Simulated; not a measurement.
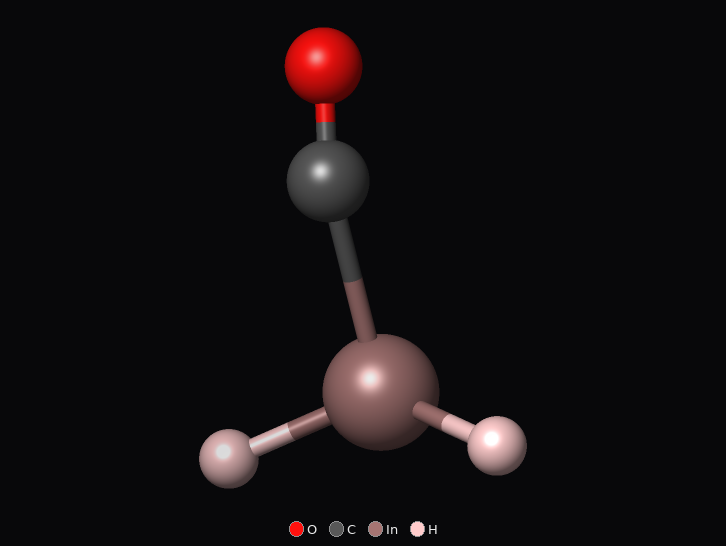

The picture shows the input geometry.

Input file:

```yaml
crystal:
  periodic: [false, false, false]
  atoms:
    - {symbol: O, position_ang: [0.848024, -0.843004, 2.168499]}
    - {symbol: C, position_ang: [0.586747, -0.527630, 1.086204]}
    - {symbol: In, position_ang: [-0.595325, 0.475423, -0.620605]}
    - {symbol: H, position_ang: [-1.293137, -0.865889, -1.484827]}
    - {symbol: H, position_ang: [0.453693, 1.761101, -1.149272]}
basis:
  gaussian: {orbitals: def2-TZVP}
magnetization: {spin_polarized: true, initial_magnetization: 1}
hamiltonian: {xc: pbe0, dispersion: d4}
relax: {f_tol: 0.005, max_steps: 200}
```

It was started with:

```sh
dft run in.yaml --threads 2 --pin off --events-out ev --progress --plain --max-ram 4352MiB
```

Result (its end):

```
mean field -8286.25271600 eV, -304.5141706892 hartree, gradient 2.9e-5 eV, S^2 0.752718; 1 other end points of the search recorded, 0 dependent functions left out
the calculation of the forces begins
reference -8286.25275953 eV, -304.5141722889 hartree; 19, 18 occupied and 105, 106 virtual orbitals, 900 factors
Total energy: -8286.31464549 eV, -304.5164465559 hartree
Atom 0 at     0.839608    -0.832739     2.145058 Å, force     0.000662    -0.000848     0.002584 eV/Å
Atom 1 at     0.580747    -0.524834     1.082578 Å, force    -0.000395     0.000623    -0.002535 eV/Å
Atom 2 at    -0.579934     0.464654    -0.617690 Å, force    -0.000454     0.000740    -0.002068 eV/Å
Atom 3 at    -1.282544    -0.850006    -1.471040 Å, force     0.000266    -0.000051     0.001054 eV/Å
Atom 4 at     0.442125     1.742926    -1.138907 Å, force    -0.000079    -0.000465     0.000965 eV/Å
Dipole moment:    -0.018859     0.009259     0.025211 e Å
```

Timing: the PBE0-D4/def2-TZVP run behind this (5 atoms in its input) took 22 s (wall time) on 2 threads of Arm Neoverse V2. The host was shared with other jobs. The program was a development build.
